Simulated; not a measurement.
# Calculations on NH3 and related structures

## 1. Relaxation

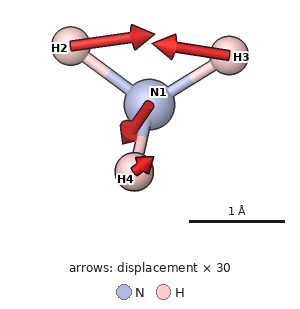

This is a relaxation of NH3. The starting structure is drawn; red arrows show the displacements, magnified 30 times. The two geometries are superimposed by the best rigid fit.

Style: ball-and-stick. Shown at a tilt.

It is one of the separated products of a reaction.

All numbers below come from RKS PBE0-D4/def2-TZVP. Set-up: force threshold 0.005 eV/Å; at most 200 steps.

**Which element moves most?**

Hydrogen: up to 0.031 Å, against 0.023 Å for nitrogen.

**What happened in the run?**

The energy falls by 2.04 kJ/mol in 5 geometry steps. Largest force component: 0.75 eV/Å at the start, 0.00034 eV/Å at the end. H2 moves most after the best rigid fit: 0.031 Å. Largest moves by element: H 0.031 Å, N 0.023 Å. Near-neighbour distances that change, for instance: N1–H2 1.032 → 1.013 Å. Bond angles that change, for instance: H2–N1–H3 111.0° → 107.1°. The run took 0.9 s on 4 threads of Arm Neoverse V2 (shared host).

## 2. Relaxation

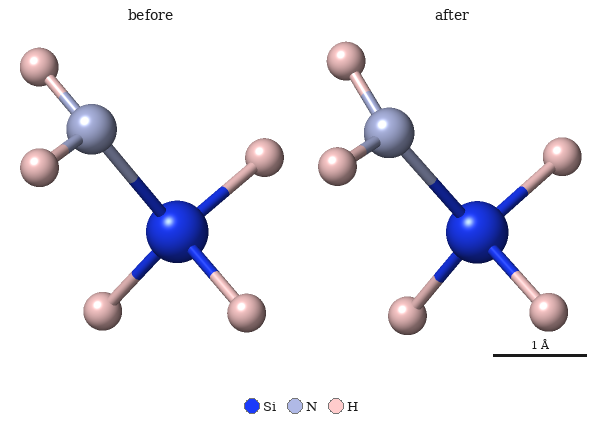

The structure of SiNH5 before (left) and after (right) a relaxation, at one scale.

The picture is a ball-and-stick view, seen from a free direction.

Computed with RKS PBE0-D4/def2-TZVP.

The input:
```yaml
crystal:
  periodic: [false, false, false]
  atoms:
    - {symbol: Si, position_ang: [-1.142286, 0.559496, -1.315804]}
    - {symbol: N, position_ang: [-0.241220, -0.698114, -0.518525]}
    - {symbol: H, position_ang: [-0.480576, 0.809581, -2.621270]}
    - {symbol: H, position_ang: [-2.575455, 0.241912, -1.564632]}
    - {symbol: H, position_ang: [-1.068496, 1.771697, -0.462519]}
    - {symbol: H, position_ang: [-0.062393, -1.529398, -1.065922]}
    - {symbol: H, position_ang: [-0.580320, -0.974213, 0.399544]}
basis:
  gaussian: {orbitals: def2-TZVP}
hamiltonian: {xc: pbe0, dispersion: d4}
relax: {f_tol: 0.005, max_steps: 200}
```

Command:
```bash
dft run in.yaml --threads 4 --pin off --events-out ev --progress --plain --max-ram 9574MiB
```

What changed between the two?

After 5 geometry steps the energy has fallen by 0.31 kcal/mol. The largest force component goes from 0.36 to 0.0043 eV/Å. The atom that moves furthest after the best rigid fit is H7 (0.10 Å). Largest moves by element: H 0.10 Å, N 0.06 Å, Si 0.01 Å. Some distances before and after: Si1–N2 1.740 → 1.720 Å, N2–H7 1.017 → 1.007 Å, Si1–H4 1.489 → 1.494 Å. Among the angles between lasting bonds that change: Si1–N2–H6 115.9° → 119.6°.

## 3. Reaction

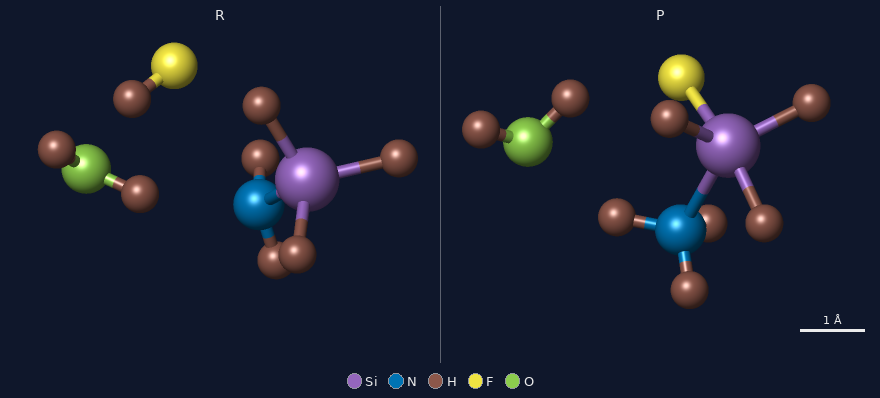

Reactant (R) and product (P) of one elementary step of SiNH$_{8}$OF. Style: ball-and-stick. Shown at a tilt.

Stationary points at PBE0-D4/def2-TZVP, single-point energies with CCSD(T)/CBS, BHLYP-D4, BLYP-D4, wB97M-V, B2PLYP, SPW92 (LDA) (def2-TZVPP where no basis is named). The energies are electronic, without zero-point or thermal terms, and both ends are the minima reached downhill from the saddle, with any fragments still in contact. CCSD(T)/CBS stands for a frozen-core estimate: MP2 correlation extrapolated from def2-TZVPP and def2-QZVPP, CCSD(T) minus MP2 from the smaller set.

### Predict the saddle point between them and the barrier.

Counted by bonded pieces, R holds HF + H₂O + SiH₅N and P holds H₂O + SiH₆NF. From R over the saddle to P, bonds form: F–Si (4.18 → 2.14 → 1.73 Å), H–N (1.88 → 1.31 → 1.03 Å), H–O (1.59 → 1.17 → 0.97 Å). Bonds break: F–H (0.96 → 1.18 → 1.82 Å), H–O (0.99 → 1.19 → 1.86 Å). The saddle has one imaginary mode, 1068i cm⁻¹. With CCSD(T)/CBS the barrier is 16.3 kcal/mol from R and 19.1 kcal/mol from P, and P lies 2.8 kcal/mol below R.

```csv
level,barrier from R (kcal/mol),barrier from P (kcal/mol),P less R (kcal/mol)
CCSD(T)/CBS,16.3,19.1,−2.8
BHLYP-D4,17.9,20.6,−2.7
BLYP-D4,12.5,13.9,−1.4
wB97M-V,13.8,17.8,−4.1
B2PLYP,15.6,17.3,−1.8
SPW92 (LDA),0.1,5.4,−5.4
```

Against CCSD(T)/CBS, B2PLYP comes closest on the barrier from R (−0.7 kcal/mol) and SPW92 (LDA) misses most (−16.2 kcal/mol).

The saddle point in the same view, with dashed sticks for the bonds that form or break:

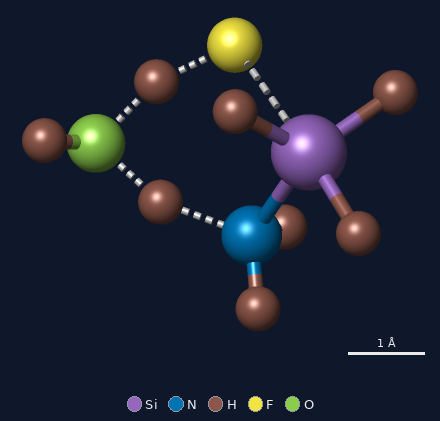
